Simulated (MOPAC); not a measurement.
# C5H8O (cyclopentanone), step by step

Wanted: energy and forces (PM6-D3H4), then energy and forces (PM6-D3H4), then energy and gradient (PM6-D3H4), then energy and forces (PM6-D3H4), then energy and gradient (PM6-D3H4), then energy and gradient (PM6-D3H4), then energy and gradient (PM6-D3H4) of C5H8O (cyclopentanone). The setting varied is the solvent radius. 

Program for the calculation: MOPAC 23.2.5.

2 further runs of the same task are left out: 2 set aside as unsound or not needed.

## 1. Starting point

C5H8O has 14 atoms, charge 0, and is taken as a singlet. SMILES: `O=C1CCCC1`. The coordinates come from a PBE0-D4/def2-TZVP relaxation. This is one conformer, not always the lowest.

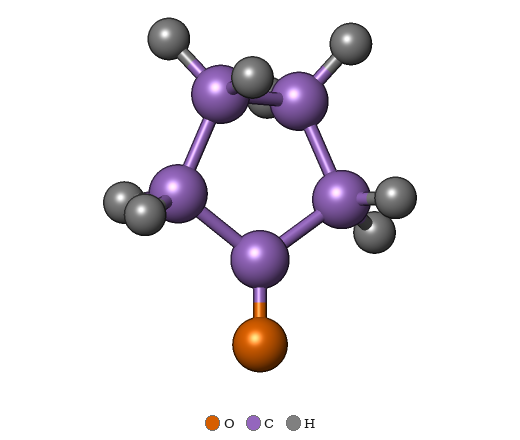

Viewed from a chosen angle; oxygen orange, carbon purple, hydrogen grey.

## 2. Energy and gradient at PM6-D3H4 (COSMO water, solvent radius 0.5 angstrom) (run 1)

Contents of calc.mop:

```
PM6-D3H4 EPS=78.4 GRADIENTS DISP RSOLV=0.5 1SCF AUX(PRECISION=9) THREADS=1
gradient of C5H8O

O 0.035290 1 -2.486020 1 0.566030 1
C 0.018160 1 -1.315220 1 0.299840 1
C 0.667910 1 -0.207710 1 1.112590 1
C 0.622510 1 1.018570 1 0.209030 1
C -0.646090 1 0.811200 1 -0.626830 1
C -0.656740 1 -0.686570 1 -0.907970 1
H 0.045500 1 -0.063810 1 2.004240 1
H 1.657730 1 -0.507290 1 1.458520 1
H 0.617400 1 1.960900 1 0.758410 1
H 1.498250 1 1.029490 1 -0.447790 1
H -1.525400 1 1.085160 1 -0.035010 1
H -0.660970 1 1.421140 1 -1.531040 1
H -0.035930 1 -0.929230 1 -1.779020 1
H -1.637620 1 -1.130610 1 -1.080990 1
```

Command:

```console
$ mopac calc.mop
```

calc.out, shortened:

```text
MOPAC v23.2.5
PM6-D3H4 CALCULATION RESULTS
[...]
           Empirical Formula: C5 H8 O  =    14 atoms
      MOLECULAR POINT GROUP   :   C2
[...]
     SCF FIELD WAS ACHIEVED
[...]
                              SUM =        -51.01001 KCAL/MOL = FINAL HEAT OF FORMATION
          VAN DER WAALS AREA      =        127.04 SQUARE ANGSTROMS
          TOTAL ENERGY            =      -1013.33377 EV
          ELECTRONIC ENERGY       =      -1269.32596 EV
          CORE-CORE REPULSION     =        255.99219 EV
          DIELECTRIC ENERGY       =         -0.35595 EV
          COSMO AREA              =        127.04 SQUARE ANGSTROMS
          COSMO VOLUME            =        110.99 CUBIC ANGSTROMS
          GRADIENT NORM           =         66.42802          =       17.75363 PER ATOM
          IONIZATION POTENTIAL    =         10.531297 EV
          HOMO LUMO ENERGIES (EV) =        -10.531  0.417
          NO. OF FILLED LEVELS    =         17
[...]
                             CARTESIAN COORDINATES
   1    O        0.035290000    -2.486020000     0.566030000
   2    C        0.018160000    -1.315220000     0.299840000
   3    C        0.667910000    -0.207710000     1.112590000
   4    C        0.622510000     1.018570000     0.209030000
   5    C       -0.646090000     0.811200000    -0.626830000
   6    C       -0.656740000    -0.686570000    -0.907970000
   7    H        0.045500000    -0.063810000     2.004240000
   8    H        1.657730000    -0.507290000     1.458520000
   9    H        0.617400000     1.960900000     0.758410000
  10    H        1.498250000     1.029490000    -0.447790000
  11    H       -1.525400000     1.085160000    -0.035010000
  12    H       -0.660970000     1.421140000    -1.531040000
  13    H       -0.035930000    -0.929230000    -1.779020000
[...]
              NET ATOMIC CHARGES AND DIPOLE CONTRIBUTIONS
  ATOM NO.   TYPE          CHARGE      No. of ELECS.   s-Pop       p-Pop
    1          O          -0.602927        6.6029     1.83920     4.76373
    2          C           0.621748        3.3783     1.12173     2.25652
    3          C          -0.445066        4.4451     1.10704     3.33803
    4          C          -0.232894        4.2329     1.08204     3.15085
    5          C          -0.232796        4.2328     1.08204     3.15075
    6          C          -0.445154        4.4452     1.10705     3.33810
    7          H           0.192842        0.8072     0.80716
    8          H           0.186328        0.8137     0.81367
    9          H           0.146187        0.8538     0.85381
   10          H           0.143204        0.8568     0.85680
   11          H           0.143262        0.8567     0.85674
   12          H           0.146106        0.8539     0.85389
[...]
 DIPOLE           X         Y         Z       TOTAL
 POINT-CHG.    -0.068     4.581    -1.041     4.698
 HYBRID         0.005    -0.371     0.084     0.381
 SUM           -0.064     4.209    -0.957     4.317
[...]
 * JOB ENDED NORMALLY *
[...]
```

Run time: 0.06 s. Hardware: 1 thread of Arm Neoverse N1, shared host.

## 3. Energy and forces at PM6-D3H4 (COSMO water, solvent radius 0.8 angstrom) (run 2)

Contents of calc.mop:

```
PM6-D3H4 1SCF EPS=78.4 RSOLV=0.8 DISP GRADIENTS AUX(PRECISION=9) THREADS=1
C5H8O gradient
O=C1CCCC1
O      0.035290 +1    -2.486020 +1     0.566030 +1
C      0.018160 +1    -1.315220 +1     0.299840 +1
C      0.667910 +1    -0.207710 +1     1.112590 +1
C      0.622510 +1     1.018570 +1     0.209030 +1
C     -0.646090 +1     0.811200 +1    -0.626830 +1
C     -0.656740 +1    -0.686570 +1    -0.907970 +1
H      0.045500 +1    -0.063810 +1     2.004240 +1
H      1.657730 +1    -0.507290 +1     1.458520 +1
H      0.617400 +1     1.960900 +1     0.758410 +1
H      1.498250 +1     1.029490 +1    -0.447790 +1
H     -1.525400 +1     1.085160 +1    -0.035010 +1
H     -0.660970 +1     1.421140 +1    -1.531040 +1
H     -0.035930 +1    -0.929230 +1    -1.779020 +1
H     -1.637620 +1    -1.130610 +1    -1.080990 +1
```

Command:

```console
$ mopac calc.mop
```

calc.out, shortened:

```text
MOPAC v23.2.5
PM6-D3H4 CALCULATION RESULTS
[...]
           Empirical Formula: C5 H8 O  =    14 atoms
      MOLECULAR POINT GROUP   :   C2
[...]
     SCF FIELD WAS ACHIEVED
[...]
                              SUM =        -50.98475 KCAL/MOL = FINAL HEAT OF FORMATION
          VAN DER WAALS AREA      =        122.36 SQUARE ANGSTROMS
          TOTAL ENERGY            =      -1013.33267 EV
          ELECTRONIC ENERGY       =      -1289.72386 EV
          CORE-CORE REPULSION     =        276.39119 EV
          DIELECTRIC ENERGY       =         -0.35528 EV
          COSMO AREA              =        122.36 SQUARE ANGSTROMS
          COSMO VOLUME            =        109.15 CUBIC ANGSTROMS
          GRADIENT NORM           =         66.56172          =       17.78937 PER ATOM
          IONIZATION POTENTIAL    =         10.529765 EV
          HOMO LUMO ENERGIES (EV) =        -10.530  0.416
          NO. OF FILLED LEVELS    =         17
[...]
              NET ATOMIC CHARGES AND DIPOLE CONTRIBUTIONS
  ATOM NO.   TYPE          CHARGE      No. of ELECS.   s-Pop       p-Pop
    1          O          -0.603300        6.6033     1.83918     4.76412
    2          C           0.621729        3.3783     1.12180     2.25647
    3          C          -0.444894        4.4449     1.10702     3.33788
    4          C          -0.232310        4.2323     1.08198     3.15033
    5          C          -0.232511        4.2325     1.08201     3.15050
    6          C          -0.444692        4.4447     1.10700     3.33769
    7          H           0.192966        0.8070     0.80703
    8          H           0.186059        0.8139     0.81394
    9          H           0.146031        0.8540     0.85397
   10          H           0.142990        0.8570     0.85701
   11          H           0.143183        0.8568     0.85682
   12          H           0.145935        0.8541     0.85407
[...]
 DIPOLE           X         Y         Z       TOTAL
 POINT-CHG.    -0.069     4.586    -1.041     4.703
 HYBRID         0.005    -0.373     0.084     0.382
 SUM           -0.063     4.213    -0.957     4.321
[...]
 * JOB ENDED NORMALLY *
[...]
```

It took 0.06 s on 1 thread of Arm Neoverse N1, shared host.

## 4. Energy and gradient at PM6-D3H4 (COSMO water, solvent radius 1 angstrom) (run 3)

Contents of job.mop:

```
PM6-D3H4 EPS=78.4 CHARGE=0 GRADIENTS RSOLV=1.0 DISP 1SCF AUX(PRECISION=6) T=10M THREADS=1
PM6-D3H4 gradient

O 0.035290 1 -2.486020 1 0.566030 1
C 0.018160 1 -1.315220 1 0.299840 1
C 0.667910 1 -0.207710 1 1.112590 1
C 0.622510 1 1.018570 1 0.209030 1
C -0.646090 1 0.811200 1 -0.626830 1
C -0.656740 1 -0.686570 1 -0.907970 1
H 0.045500 1 -0.063810 1 2.004240 1
H 1.657730 1 -0.507290 1 1.458520 1
H 0.617400 1 1.960900 1 0.758410 1
H 1.498250 1 1.029490 1 -0.447790 1
H -1.525400 1 1.085160 1 -0.035010 1
H -0.660970 1 1.421140 1 -1.531040 1
H -0.035930 1 -0.929230 1 -1.779020 1
H -1.637620 1 -1.130610 1 -1.080990 1
```

Command:

```console
$ mopac job.mop
```

job.out, shortened:

```text
MOPAC v23.2.5
PM6-D3H4 CALCULATION RESULTS
[...]
           Empirical Formula: C5 H8 O  =    14 atoms
      MOLECULAR POINT GROUP   :   C2
[...]
     SCF FIELD WAS ACHIEVED
[...]
                              SUM =        -50.96196 KCAL/MOL = FINAL HEAT OF FORMATION
          VAN DER WAALS AREA      =        121.41 SQUARE ANGSTROMS
          TOTAL ENERGY            =      -1013.33168 EV
          ELECTRONIC ENERGY       =      -1303.80214 EV
          CORE-CORE REPULSION     =        290.47046 EV
          DIELECTRIC ENERGY       =         -0.35400 EV
          COSMO AREA              =        121.41 SQUARE ANGSTROMS
          COSMO VOLUME            =        109.40 CUBIC ANGSTROMS
          GRADIENT NORM           =         66.49879          =       17.77255 PER ATOM
          IONIZATION POTENTIAL    =         10.525152 EV
          HOMO LUMO ENERGIES (EV) =        -10.525  0.419
          NO. OF FILLED LEVELS    =         17
[...]
              NET ATOMIC CHARGES AND DIPOLE CONTRIBUTIONS
  ATOM NO.   TYPE          CHARGE      No. of ELECS.   s-Pop       p-Pop
    1          O          -0.603066        6.6031     1.83919     4.76388
    2          C           0.621622        3.3784     1.12180     2.25658
    3          C          -0.444868        4.4449     1.10701     3.33786
    4          C          -0.232297        4.2323     1.08198     3.15032
    5          C          -0.232581        4.2326     1.08201     3.15057
    6          C          -0.444584        4.4446     1.10700     3.33759
    7          H           0.192672        0.8073     0.80733
    8          H           0.186095        0.8139     0.81391
    9          H           0.145941        0.8541     0.85406
   10          H           0.143128        0.8569     0.85687
   11          H           0.143228        0.8568     0.85677
   12          H           0.145915        0.8541     0.85409
[...]
 DIPOLE           X         Y         Z       TOTAL
 POINT-CHG.    -0.069     4.583    -1.043     4.701
 HYBRID         0.005    -0.372     0.085     0.382
 SUM           -0.063     4.211    -0.958     4.319
[...]
 * JOB ENDED NORMALLY *
[...]
```

Run time: 0.06 s. Hardware: 1 thread of Arm Neoverse N1, shared host.

Runs 4 to 6 aren't shown in full; the table further down has their settings and results.

## 5. Energy and gradient at PM6-D3H4 (COSMO water, solvent radius 3 angstrom) (run 7)

Changes to calc.mop since step 3:

```diff
@@ -1,4 +1,4 @@
-PM6-D3H4 1SCF EPS=78.4 RSOLV=0.8 DISP GRADIENTS AUX(PRECISION=9) THREADS=1
-C5H8O gradient
-O=C1CCCC1
+PM6-D3H4 RSOLV=3.0 DISP EPS=78.4 GRADIENTS 1SCF AUX(PRECISION=6) THREADS=1
+PM6-D3H4 gradient
+
 O      0.035290 +1    -2.486020 +1     0.566030 +1
```

Command:

```console
$ mopac calc.mop
```

calc.out, shortened:

```text
MOPAC v23.2.5
PM6-D3H4 CALCULATION RESULTS
[...]
           Empirical Formula: C5 H8 O  =    14 atoms
      MOLECULAR POINT GROUP   :   C2
[...]
     SCF FIELD WAS ACHIEVED
[...]
                              SUM =        -51.22348 KCAL/MOL = FINAL HEAT OF FORMATION
          VAN DER WAALS AREA      =        177.50 SQUARE ANGSTROMS
          TOTAL ENERGY            =      -1013.34302 EV
          ELECTRONIC ENERGY       =      -1311.81176 EV
          CORE-CORE REPULSION     =        298.46874 EV
          DIELECTRIC ENERGY       =         -0.37109 EV
          COSMO AREA              =        177.50 SQUARE ANGSTROMS
          COSMO VOLUME            =        164.81 CUBIC ANGSTROMS
          GRADIENT NORM           =         67.95634          =       18.16210 PER ATOM
          IONIZATION POTENTIAL    =         10.502425 EV
          HOMO LUMO ENERGIES (EV) =        -10.502  0.451
          NO. OF FILLED LEVELS    =         17
[...]
              NET ATOMIC CHARGES AND DIPOLE CONTRIBUTIONS
  ATOM NO.   TYPE          CHARGE      No. of ELECS.   s-Pop       p-Pop
    1          O          -0.608314        6.6083     1.83893     4.76938
    2          C           0.624032        3.3760     1.12200     2.25397
    3          C          -0.445341        4.4453     1.10715     3.33820
    4          C          -0.231946        4.2319     1.08192     3.15003
    5          C          -0.230910        4.2309     1.08182     3.14909
    6          C          -0.444725        4.4447     1.10708     3.33765
    7          H           0.193041        0.8070     0.80696
    8          H           0.187840        0.8122     0.81216
    9          H           0.145278        0.8547     0.85472
   10          H           0.143427        0.8566     0.85657
   11          H           0.142187        0.8578     0.85781
   12          H           0.145295        0.8547     0.85471
[...]
 DIPOLE           X         Y         Z       TOTAL
 POINT-CHG.    -0.064     4.613    -1.049     4.731
 HYBRID         0.002    -0.375     0.086     0.384
 SUM           -0.062     4.239    -0.963     4.347
[...]
 * JOB ENDED NORMALLY *
[...]
```

It took 0.06 s on 1 thread of Arm Neoverse N1, shared host.

## 6. The series

```
run                                                level  solvent radius  heat of formation (kcal/mol)  dipole moment (D)  HOMO energy (eV)  LUMO energy (eV)  wall time
  1  PM6-D3H4 (COSMO water, solvent radius 0.5 angstrom)             0.5                        -51.01               4.32            -10.53              0.42     0.06 s
  2  PM6-D3H4 (COSMO water, solvent radius 0.8 angstrom)             0.8                        -50.98               4.32            -10.53              0.42     0.06 s
  3    PM6-D3H4 (COSMO water, solvent radius 1 angstrom)               1                        -50.96               4.32            -10.53              0.42     0.06 s
  4  PM6-D3H4 (COSMO water, solvent radius 1.3 angstrom)             1.3                        -51.05               4.33            -10.52              0.42     0.06 s
  5  PM6-D3H4 (COSMO water, solvent radius 1.6 angstrom)             1.6                        -51.16               4.34            -10.53              0.42     0.06 s
  6    PM6-D3H4 (COSMO water, solvent radius 2 angstrom)               2                        -51.16               4.34            -10.52              0.43     0.06 s
  7    PM6-D3H4 (COSMO water, solvent radius 3 angstrom)               3                        -51.22               4.35            -10.50              0.45     0.06 s
```

## 7. Summary of results

```
                                                  quantity           value
                             run 7, PM6-D3H4: total energy    -37.23967 Eh
                            run 7, PM6-D3H4: dipole moment          4.35 D
                              run 7, PM6-D3H4: HOMO energy       -10.50 eV
                              run 7, PM6-D3H4: LUMO energy         0.45 eV
                            run 7, PM6-D3H4: HOMO–LUMO gap        10.95 eV
                        run 7, PM6-D3H4: dispersion energy    -6.73 kJ/mol
run 7, PM6-D3H4: heat of formation at this unrelaxed shape  -51.2 kcal/mol
                 run 7, PM6-D3H4: largest force on an atom      1.470 eV/Å
```

**Reading.** Over the runs the total energy spans 0.011 eV. All runs together took 0.42 s, the longest 0.06 s.
